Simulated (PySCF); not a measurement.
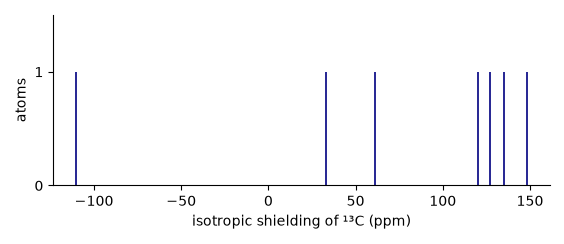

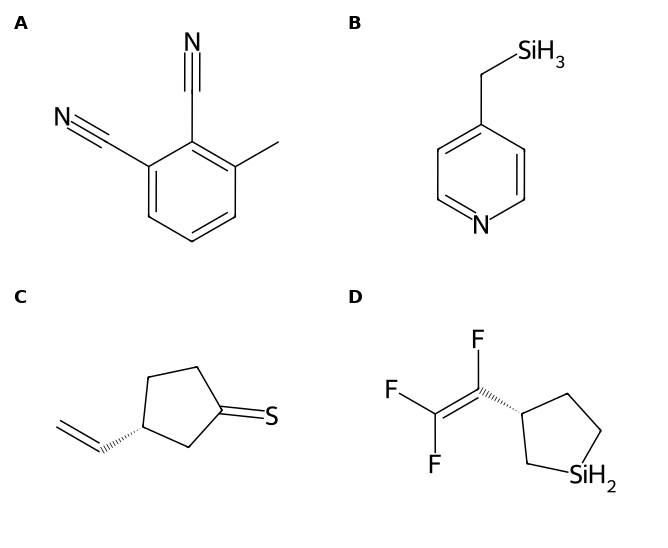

The sticks are computed shieldings of one of the molecules, for one fixed geometry (PBE0-D3(BJ)/def2-SVP) with near-equal lines merged to their mean. Low shielding means a high chemical shift. Method: GIAO PBE0/pcSseg-1 NMR shielding, non-relativistic, IEF-PCM acetone (PySCF 2.14.0).

**Which molecule gives this pattern?**

C, `C=C[C@@H]1CCC(=S)C1`. Its 7 C atoms give lines at −110.5, 33.0, 61.3, 120.3, 126.8, 135.1, 148.3 ppm.

Timing: 4 timed runs behind this (PBE0/pcSseg-1 NMR shielding; inputs of 17 to 19 atoms) took 28 to 51 s of wall time each, on one thread (processor not recorded).
